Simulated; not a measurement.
# Work function of four layers of 1T-PtSe₂

Four layers of 1T-PtSe₂ between vacuum on both sides (PBE-D3(BJ), 12 × 12 k-points in the plane). The curve is the electrostatic potential energy of an electron, averaged over planes parallel to the surface; zero is the Fermi level.

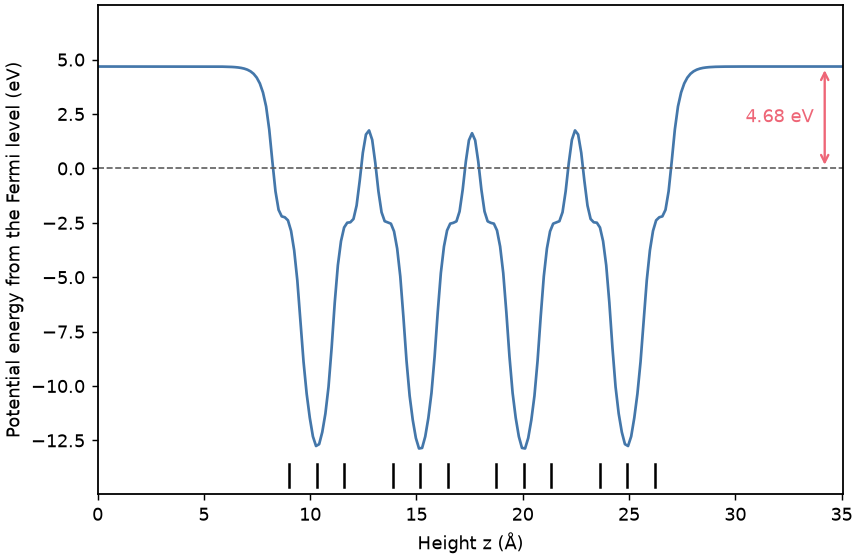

Away from the layers the potential is flat, and its height above the Fermi level is the work function: 4.68 eV on both faces. The ticks at the foot mark the 12 atomic layers, 17.2 Å from the first to the last. Near the atoms the curve depends on how their cores are smoothed; only its flat parts count here.

Unless a measurement is named, the values are calculated.

Run time: 63 s on 4 threads of AMD EPYC 7R13 (Zen 3), shared host (SCF, bands and DOS, PBE-D3(BJ), PtSe2, 12 atoms, k-mesh 12×12×1, cutoff 420 eV).
